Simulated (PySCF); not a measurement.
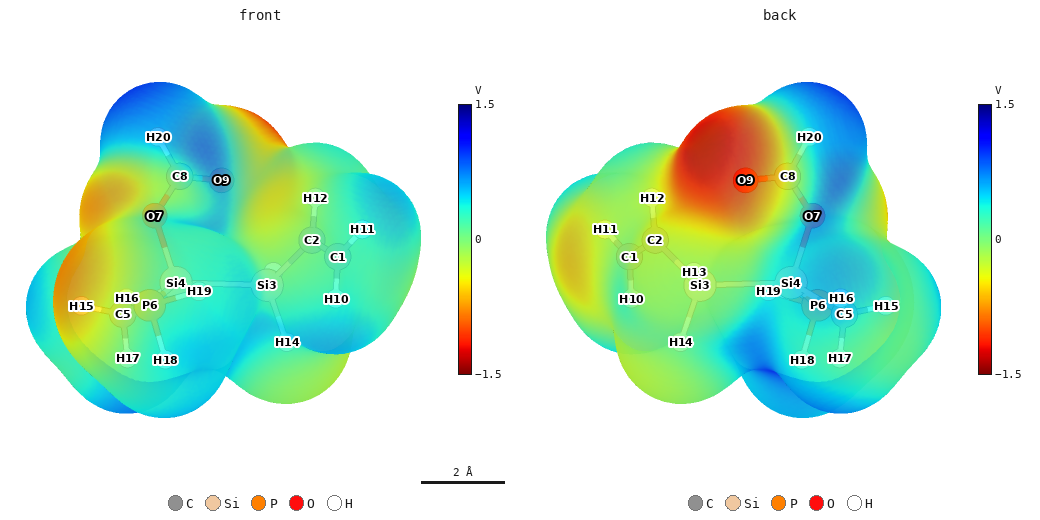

Figure. C4H11O2PSi2. The molecular electrostatic potential painted on the density surface at 0.001 e/bohr³, seen from the front and from behind; red is negative and blue positive.

Geometry: GFN2-xTB.

Level of theory: PBE0/pcSseg-1, SCF density, gas phase, non-relativistic (PySCF).

Input

```
{"job": {"kind": "nmr", "xc": "PBE0", "basis": "pcSseg-1"}, "charge": 0, "multiplicity": 1}
C      2.972197     1.235974    -0.322426
C      1.824436     1.225436    -0.982939
Si     0.770410    -0.310336    -1.276973
Si    -0.753980    -0.604912     0.485193
C     -2.129242    -1.901917     0.182726
P     -0.166897    -0.814136     2.651675
O     -1.675584     0.830876     0.668065
C     -1.748511     1.743790    -0.244057
O     -1.149772     1.751720    -1.285105
H      3.407884     0.332462     0.074865
H      3.538184     2.140315    -0.153895
H      1.435551     2.162418    -1.360922
H      0.149759    -0.282064    -2.601491
H      1.686951    -1.471927    -1.247862
H     -2.877420    -1.865547     0.971964
H     -2.636029    -1.734133    -0.764063
H     -1.716733    -2.905830     0.164529
H      0.505073    -2.005948     2.444695
H      1.000332    -0.071168     2.549757
H     -2.441757     2.555605     0.043229
```

Command:

```sh
OMP_NUM_THREADS=1 python probes_run.py task.json out
```

**Which sites attract a positive test charge, and which a negative one?**

A positive charge is drawn to the negative regions and a negative charge to the positive ones. The most negative region (about −1.3 V) lies over O9, the most positive (about +0.9 V) over Si4 and H20. O9 is a likely acceptor of a hydrogen bond.

**What dipole moment does the calculation give?**

Its dipole moment is 1.00 D.

Run time: the PBE0/pcSseg-1 NMR shielding run behind this (20 atoms in its input) needed 1.9 min (wall time) on one thread of Arm Neoverse N1, with a peak memory of 1.1 GiB. The host was shared with other jobs.
